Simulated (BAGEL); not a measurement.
**GeSiH5Cl (SMILES [SiH3][GeH2][Cl]): levels of theory compared**

Wanted: a comparison of 3 runs (HF/STO-3G, HF/6-31G*, HF/def2-SVP) of GeSiH5Cl. 

The calculation is run with BAGEL 1.2.2.

### Step 1. The system as given

The species is GeSiH5Cl (8 atoms), meant as a singlet with charge 0. As SMILES, `[SiH3][GeH2][Cl]`. The Ge2–H7 distance was set to 2.306 Å, away from the relaxed value. At this shape a bond of the SMILES string is far longer than usual.

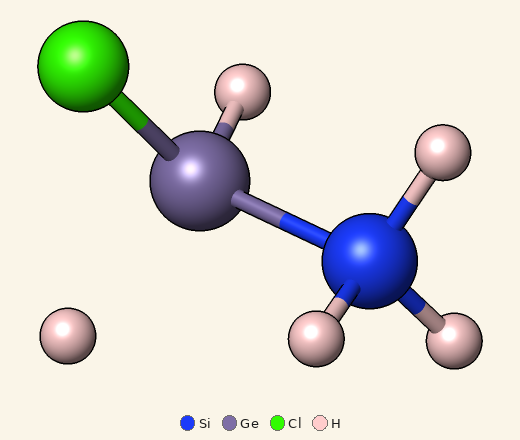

Viewed from a chosen angle; silicon blue, germanium purple, chlorine green, hydrogen pink.

### Step 2. The energy at HF/STO-3G (density fitting with qzvpp-jkfit) (run 1)

calc.json

```json
{ "bagel" : [

{
  "title" : "molecule",
  "basis" : "sto-3g",
  "df_basis" : "qzvpp-jkfit",
  "angstrom" : true,
  "geometry" : [
    { "atom" : "Si", "xyz" : [      -1.346022,       0.953906,       0.282326 ] },
    { "atom" : "Ge", "xyz" : [       0.255878,      -0.755394,       0.703226 ] },
    { "atom" : "Cl", "xyz" : [       1.480678,      -0.057094,       2.351026 ] },
    { "atom" : "H", "xyz" : [      -2.227322,       0.542806,      -0.842474 ] },
    { "atom" : "H", "xyz" : [      -0.632222,       2.205306,      -0.074074 ] },
    { "atom" : "H", "xyz" : [      -2.160922,       1.162206,       1.505026 ] },
    { "atom" : "H", "xyz" : [       1.703100,      -1.135200,      -1.051200 ] },
    { "atom" : "H", "xyz" : [      -0.357822,      -2.087294,       1.164026 ] }
  ]
},

{
  "title" : "hf"
},

{
  "title" : "print",
  "file" : "orbitals.molden",
  "orbitals" : true
}

]}
```

Run with:

```bash
BAGEL_NUM_THREADS=1 BAGEL calc.json > calc.out
```

Standard output:

```text
* using 1 threads per process

  ===============================================================
  ===============================================================

  *** Geometry ***

  { "atom" : "Si", "xyz" : [     -2.543613,      1.802621,      0.533519 ] },
  { "atom" : "Ge", "xyz" : [      0.483539,     -1.427488,      1.328905 ] },
  { "atom" : "Cl", "xyz" : [      2.798076,     -0.107892,      4.442795 ] },
[... 4 lines of this table left out ...]
  { "atom" : "H", "xyz" : [     -0.676186,     -3.944414,      2.199690 ] },

  Number of auxiliary basis functions:      612

  Since a DF basis is specified, we compute 2- and 3-index integrals:
    o Being stored without compression. Storage requirement is 0.008 GB

  Number of basis functions:       41
  Number of electrons      :       68

    * METHOD: MOLECULE                             0.51

  *** RHF ***

  === Nuclear Repulsion ===
   333.7563969392

      * DIIS with orbital gradients will be used.

  === RHF iteration (sto-3g) ===
      0      -2794.71754363          0.00844395           0.09
      1      -2794.78019155          0.00215967           0.09
      2      -2794.78409080          0.00052059           0.09
[... 6 lines of this table left out ...]
      9      -2794.78445111          0.00000000           0.09
    * SCF iteration converged.

    * Permanent dipole moment:
           (    1.013534,     0.149051,     0.835410) a.u.

    * METHOD: HF                                   1.13

    * METHOD: PRINT                                0.01

  ===============================================================
```

Run time: 1.8 s. Hardware: 1 thread of Arm Neoverse N1, shared host; peak memory 0.092 GiB.

### Step 3. A single-point energy at HF/6-31G(d) (density fitting with qzvpp-jkfit, spherical functions) (run 2)

job.json

```json
{ "bagel": [

{
  "title": "molecule",
  "basis": "6-31gs.json",
  "df_basis": "qzvpp-jkfit",
  "angstrom": true,
  "geometry": [
    { "atom": "Si", "xyz": [   -1.346022,    0.953906,    0.282326 ] },
    { "atom": "Ge", "xyz": [    0.255878,   -0.755394,    0.703226 ] },
    { "atom": "Cl", "xyz": [    1.480678,   -0.057094,    2.351026 ] },
    { "atom": "H", "xyz": [   -2.227322,    0.542806,   -0.842474 ] },
    { "atom": "H", "xyz": [   -0.632222,    2.205306,   -0.074074 ] },
    { "atom": "H", "xyz": [   -2.160922,    1.162206,    1.505026 ] },
    { "atom": "H", "xyz": [    1.703100,   -1.135200,   -1.051200 ] },
    { "atom": "H", "xyz": [   -0.357822,   -2.087294,    1.164026 ] }
  ]
},
{ "title": "hf" },
{ "title": "print", "file": "orbitals.molden", "orbitals": true }

]}
```

The basis set 6-31G* is read from a file made from the Basis Set Exchange's data (not shown).

Run with:

```bash
BAGEL_NUM_THREADS=1 BAGEL job.json > job.out
```

Standard output:

```text
* using 1 threads per process

  ===============================================================
  ===============================================================

  *** Geometry ***

  { "atom" : "Si", "xyz" : [     -2.543613,      1.802621,      0.533519 ] },
  { "atom" : "Ge", "xyz" : [      0.483539,     -1.427488,      1.328905 ] },
  { "atom" : "Cl", "xyz" : [      2.798076,     -0.107892,      4.442795 ] },
[... 4 lines of this table left out ...]
  { "atom" : "H", "xyz" : [     -0.676186,     -3.944414,      2.199690 ] },

  Number of auxiliary basis functions:      612

  Since a DF basis is specified, we compute 2- and 3-index integrals:
    o Being stored without compression. Storage requirement is 0.030 GB

  Number of basis functions:       78
  Number of electrons      :       68

    * METHOD: MOLECULE                             0.71

  *** RHF ***

  === Nuclear Repulsion ===
   333.7563969392

      * DIIS with orbital gradients will be used.

  === RHF iteration (6-31gs.json) ===
      0      -2826.26751579          0.00784200           0.19
      1      -2826.32646084          0.00336496           0.18
      2      -2826.33479084          0.00116436           0.18
[... 8 lines of this table left out ...]
     11      -2826.33593716          0.00000001           0.18
    * SCF iteration converged.

    * Permanent dipole moment:
           (    1.116228,    -0.017613,     0.281533) a.u.

    * METHOD: HF                                   2.62

    * METHOD: PRINT                                0.03

  ===============================================================
```

Run time: 3.6 s. Hardware: 1 thread of Arm Neoverse N1, shared host; peak memory 0.15 GiB.

### Step 4. A single-point energy at HF/def2-SVP (density fitting with qzvpp-jkfit) (run 3)

input.json

```json
{ "bagel": [

{
  "title": "molecule",
  "basis": "svp",
  "df_basis": "qzvpp-jkfit",
  "angstrom": "true",
  "geometry": [
    { "atom": "Si", "xyz": [   -1.346022,    0.953906,    0.282326 ] },
    { "atom": "Ge", "xyz": [    0.255878,   -0.755394,    0.703226 ] },
    { "atom": "Cl", "xyz": [    1.480678,   -0.057094,    2.351026 ] },
    { "atom": "H", "xyz": [   -2.227322,    0.542806,   -0.842474 ] },
    { "atom": "H", "xyz": [   -0.632222,    2.205306,   -0.074074 ] },
    { "atom": "H", "xyz": [   -2.160922,    1.162206,    1.505026 ] },
    { "atom": "H", "xyz": [    1.703100,   -1.135200,   -1.051200 ] },
    { "atom": "H", "xyz": [   -0.357822,   -2.087294,    1.164026 ] }
  ]
},
{
  "title": "hf"
},
{
  "title": "print",
  "file": "orbitals.molden",
  "orbitals": "true"
}

]}
```

Run with:

```bash
BAGEL_NUM_THREADS=1 BAGEL input.json > input.out
```

Standard output:

```text
* using 1 threads per process

  ===============================================================
  ===============================================================

  *** Geometry ***

  { "atom" : "Si", "xyz" : [     -2.543613,      1.802621,      0.533519 ] },
  { "atom" : "Ge", "xyz" : [      0.483539,     -1.427488,      1.328905 ] },
  { "atom" : "Cl", "xyz" : [      2.798076,     -0.107892,      4.442795 ] },
[... 4 lines of this table left out ...]
  { "atom" : "H", "xyz" : [     -0.676186,     -3.944414,      2.199690 ] },

  Number of auxiliary basis functions:      612

  Since a DF basis is specified, we compute 2- and 3-index integrals:
    o Being stored without compression. Storage requirement is 0.042 GB

  Number of basis functions:       93
  Number of electrons      :       68

    * METHOD: MOLECULE                             0.65

  *** RHF ***

  === Nuclear Repulsion ===
   333.7563969392

      * DIIS with orbital gradients will be used.

  === RHF iteration (svp) ===
      0      -2826.10277634          0.00725075           0.23
      1      -2826.15729539          0.00289565           0.22
      2      -2826.16489208          0.00108234           0.22
[... 8 lines of this table left out ...]
     11      -2826.16604048          0.00000001           0.22
    * SCF iteration converged.

    * Permanent dipole moment:
           (    1.019525,    -0.061269,     0.187390) a.u.

    * METHOD: HF                                   3.15

    * METHOD: PRINT                                0.03

  ===============================================================
```

Wall time 4.2 s (1 thread of Arm Neoverse N1, shared host); peak memory 0.17 GiB.

### Step 5. All runs side by side

```
run                                                              level   energy (Eh)  dipole moment (D)  HOMO energy (eV)  LUMO energy (eV)  wall time
  1                       HF/STO-3G (density fitting with qzvpp-jkfit)  -2794.784451               3.36             -7.75              5.07      1.8 s
  2  HF/6-31G* (density fitting with qzvpp-jkfit, spherical functions)  -2826.335937               2.93            -10.02              1.31      3.6 s
  3                     HF/def2-SVP (density fitting with qzvpp-jkfit)  -2826.166040               2.64            -10.02              1.14      4.2 s
```

### Step 6. Results

| quantity | value |
| --- | --- |
| run 3: total energy | -2826.16604 Eh |
| run 3: dipole moment | 2.64 D |
| run 3: HOMO energy | -10.02 eV |
| run 3: LUMO energy | 1.14 eV |
| run 3: HOMO–LUMO gap | 11.15 eV |

**Reading.** The dipole moment (its size) runs from 2.64 D (HF/def2-SVP) to 3.36 D (HF/STO-3G). The HOMO–LUMO gap runs from 11.15 eV (HF/def2-SVP) to 12.82 eV (HF/STO-3G). In run 1 the basis is minimal, so the values are rough. All runs together took 9.6 s, the longest 4.2 s.
